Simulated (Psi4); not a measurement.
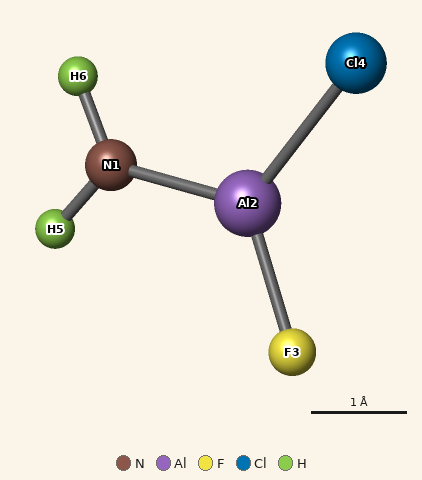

*The input geometry (ball-and-stick view, seen at a tilt; atoms are numbered from 1 in the order of the input). Sticks mark near contacts.*

Bond lengths as drawn: Al–Cl 2.08 Å, Al–F 1.64 Å, Al–N 1.75 Å and H–N 1.01 Å.

Run report: AlNH2ClF, single-point calculation

- system: AlNH2ClF
- method: HF/3-21G, RHF (Psi4 1.11)

The geometry comes from this level: PBE0-D4/def2-TZVP.

Input file (job.dat):
```
memory 1600 mb

molecule mol {
  N     -0.112300     0.982600    -0.025800
  Al     0.152500    -0.739100     0.092300
  F      1.041800    -1.345500     1.331100
  Cl    -0.641100    -2.049400    -1.313600
  H      0.246300     1.661500     0.624800
  H     -0.645100     1.426000    -0.754900
  symmetry c1
}

set basis 3-21G
set puream true
set scf_type pk

energy('scf')
print_variables()
```

Run on 1 thread of Intel Xeon @ 2.50GHz (Skylake/Cascade Lake), 16 GiB of memory available, shared host.

Command:
```bash
psi4 -n 1 job.dat job.out
```

The program's output:
```
Psi4 1.11 release

   => Loading Basis Set <=

    Name: 3-21G
    Role: ORBITAL
    Keyword: BASIS

         ---------------------------------------------------------
                                   SCF
                              RHF Reference
                        1 Threads,   1525 MiB Core
         ---------------------------------------------------------

  ==> Geometry <==

    Molecular point group: c1
    Full point group: C1

    Geometry (in Angstrom), charge = 0, multiplicity = 1:

       Center              X                  Y                   Z               Mass
    ------------   -----------------  -----------------  -----------------  -----------------
         N           -0.107290319903     2.016951446500     0.166515035717    14.003074004430
         AL           0.157509680097     0.295251446500     0.284615035717    26.981538530000
         F            1.046809680097    -0.311148553500     1.523415035717    18.998403162730
         CL          -0.636090319903    -1.015048553500    -1.121284964283    34.968852682000
         H            0.251309680097     2.695851446500     0.817115035717     1.007825032230
         H           -0.640090319903     2.460351446500    -0.562584964283     1.007825032230

  Running in c1 symmetry.

  Rotational constants: A =      0.21441  B =      0.10544  C =      0.07068 [cm^-1]
  Rotational constants: A =   6427.80865  B =   3160.88765  C =   2118.90965 [MHz]
  Nuclear repulsion =  197.663466503535602

  Charge       = 0
  Multiplicity = 1
  Electrons    = 48
  Nalpha       = 24
  Nbeta        = 24

  ==> Algorithm <==

  SCF Algorithm Type is PK.
  DIIS enabled.
  MOM disabled.
  Fractional occupation disabled.
  Guess Type is SAD.
  Energy threshold   = 1.00e-06
  Density threshold  = 1.00e-06
  Integral threshold = 1.00e-12

  ==> Primary Basis <==

  Basis Set: 3-21G
    Blend: 3-21G
    Number of shells: 28
    Number of basis functions: 48
    Number of Cartesian functions: 48
    Spherical Harmonics?: true
    Max angular momentum: 1

  ==> Integral Setup <==

  Using in-core PK algorithm.
   Calculation information:
      Number of atoms:                   6
      Number of AO shells:              28
      Number of primitives:             54
      Number of atomic orbitals:        48
      Number of basis functions:        48

      Integral cutoff                 1.00e-12
      Number of threads:                 1

  Performing in-core PK
  Using 1384152 doubles for integral storage.
  We computed 64916 shell quartets total.
  Whereas there are 82621 unique shell quartets.

  ==> DiskJK: Disk-Based J/K Matrices <==

    J tasked:                  Yes
    K tasked:                  Yes
    wK tasked:                  No
    Memory [MiB]:             1144
    Schwarz Cutoff:          1E-12

  Minimum eigenvalue in the overlap matrix is 4.7390609126E-02.
  Reciprocal condition number of the overlap matrix is 1.2188512194E-02.
    Using symmetric orthogonalization.

  ==> Pre-Iterations <==

  SCF Guess: Superposition of Atomic Densities via on-the-fly atomic UHF (no occupation information).

   -------------------------
    Irrep   Nso     Nmo
   -------------------------
     A         48      48
   -------------------------
    Total      48      48
   -------------------------

  ==> Iterations <==

                        Total Energy        Delta E     RMS |[F,P]|

   @RHF iter SAD:  -851.24028372795999   -8.51240e+02   0.00000e+00
   @RHF iter   1:  -852.18660594976518   -9.46322e-01   1.08755e-02 ADIIS/DIIS
   @RHF iter   2:  -852.27128846617688   -8.46825e-02   6.15381e-03 ADIIS/DIIS
   @RHF iter   3:  -852.29850842020358   -2.72200e-02   4.47258e-04 ADIIS/DIIS
   @RHF iter   4:  -852.29889721679638   -3.88797e-04   1.35650e-04 ADIIS/DIIS
   @RHF iter   5:  -852.29892372319864   -2.65064e-05   2.72880e-05 DIIS
   @RHF iter   6:  -852.29892591598446   -2.19279e-06   5.78612e-06 DIIS
   @RHF iter   7:  -852.29892602549694   -1.09512e-07   1.40221e-06 DIIS
   @RHF iter   8:  -852.29892603002713   -4.53019e-09   5.99724e-07 DIIS
  Energy and wave function converged.

  ==> Post-Iterations <==

    Orbital Energies [Eh]
    ---------------------

    Doubly Occupied:

       1A   -104.095893     2A    -58.137321     3A    -26.115829
       4A    -15.468478     5A    -10.491202     6A     -7.954325
       7A     -7.950875     8A     -7.950732     9A     -4.942078
      10A     -3.248186    11A     -3.246989    12A     -3.245619
      13A     -1.527473    14A     -1.128148    15A     -1.093998
      16A     -0.665705    17A     -0.658938    18A     -0.613327
      19A     -0.608196    20A     -0.587651    21A     -0.516047
      22A     -0.479155    23A     -0.471993    24A     -0.420795

    Virtual:

      25A      0.098646    26A      0.109359    27A      0.195268
      28A      0.203847    29A      0.311484    30A      0.333618
      31A      0.340863    32A      0.362181    33A      0.521397
      34A      0.530731    35A      0.789648    36A      0.831264
      37A      0.864224    38A      0.950985    39A      1.274003
      40A      1.305969    41A      1.410598    42A      1.604336
      43A      1.626083    44A      2.281163    45A      2.340957
      46A      2.469982    47A      2.580670    48A      3.751889

    Final Occupation by Irrep:
              A
    DOCC [    24 ]
    NA   [    24 ]
    NB   [    24 ]

  @RHF Final Energy:  -852.29892603002713

   => Energetics <=

    Nuclear Repulsion Energy =            197.6634665035356022
    One-Electron Energy =               -1576.6868231091686994
    Two-Electron Energy =                 526.7244305756059930
    Total Energy =                       -852.2989260300271326

Computation Completed

Properties will be evaluated at   0.000000,   0.000000,   0.000000 [a0]

Properties computed using the SCF density matrix

 Multipole Moments:

 ------------------------------------------------------------------------------------
     Multipole            Electronic (a.u.)      Nuclear  (a.u.)        Total (a.u.)
 ------------------------------------------------------------------------------------

 L = 1.  Multiply by 2.5417464519 to convert [e a0] to [Debye]
 Dipole X            :          0.8518031           -0.9154501           -0.0636470
 Dipole Y            :         -4.4248412            5.7768350            1.3519938
 Dipole Z            :          0.5605422           -0.4364857            0.1240565
 Magnitude           :                                                    1.3591645

 ------------------------------------------------------------------------------------

	total time  =          0 seconds =       0.00 minutes

  Variable Map:
  ----------------------------------------------------------------------------
  "CURRENT ENERGY"           =>    -852.298926030027
  "CURRENT REFERENCE ENERGY" =>    -852.298926030027
  "DD SOLVATION ENERGY"      =>       0.000000000000
  "HF KINETIC ENERGY"        =>     851.175871130225
  "HF POTENTIAL ENERGY"      =>   -1703.474797160252
  "HF TOTAL ENERGY"          =>    -852.298926030027
  "HF VIRIAL RATIO"          =>       2.001319415808
  "NUCLEAR REPULSION ENERGY" =>     197.663466503536
  "ONE-ELECTRON ENERGY"      =>   -1576.686823109169
  "PCM POLARIZATION ENERGY"  =>       0.000000000000
  "PE ENERGY"                =>       0.000000000000
  "SCF ITERATION ENERGY"     =>    -852.298926030027
  "SCF ITERATIONS"           =>       8.000000000000
  "SCF TOTAL ENERGY"         =>    -852.298926030027
  "TWO-ELECTRON ENERGY"      =>     526.724430575606

  Array Variable Map:
  ----------------------------------------------------------------------------
  "CURRENT DIPOLE"           =>      -0.063647030407 ... 0.124056510828 1 by 3
  "SCF DIPOLE"               =>      -0.063647030407 ... 0.124056510828 1 by 3
  "SCF TOTAL ENERGIES"       =>    -851.240283727960 ... -852.298926030027 1 by 9

    Psi4 run time: 0:00:00.80
```

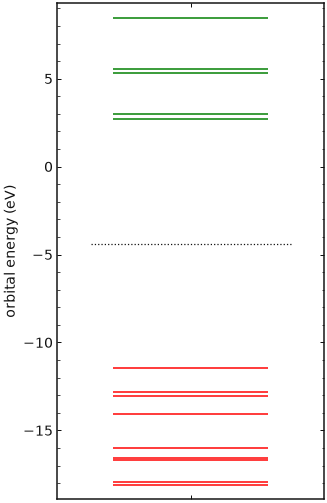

*Orbital energies near the frontier; the dotted line parts filled from empty levels, and levels within 0.02 eV of each other stand side by side.*

Highest filled −11.45 eV, lowest empty 2.68 eV, 14.13 eV apart.

Key numbers:

```csv
quantity,value
outcome,converged
total energy,−852.298926 hartree
basis functions,48
HOMO,−11.45 eV
LUMO,2.68 eV
dipole moment,3.45 D
wall time,1.9 s
peak memory,0.19 GiB
```
